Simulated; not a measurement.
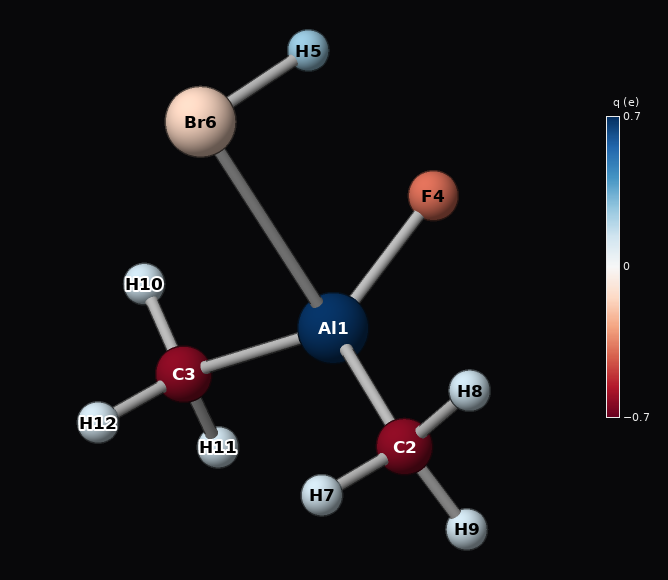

Atoms are coloured by their Mulliken charges. The computed structure is the end point of a PBE0-D4/def2-TZVP optimisation. Properties computed with RKS PBE0-D4/def2-TZVP.

Q: Which atom carries the highest charge (most positive or least negative)?

A: Al1 (0.69 e).

Q: And the lowest?

A: C2, C3 (−0.62 e).

Give the Mulliken charges atom by atom.

| atom | value (e) |
| --- | --- |
| Al1 | 0.69 |
| C2 | −0.62 |
| C3 | −0.62 |
| F4 | −0.39 |
| H5 | 0.26 |
| Br6 | −0.15 |
| H7 | 0.14 |
| H8 | 0.14 |
| H9 | 0.14 |
| H10 | 0.14 |
| H11 | 0.14 |
| H12 | 0.14 |

Mulliken values depend strongly on the basis set and can even reverse the polarity of a bond.

Time and hardware: the PBE0-D4/def2-TZVP run behind this (12 atoms in its input) took 1.9 min on 8 threads of Arm Neoverse V1. The host was shared with other jobs. The program was a development build.
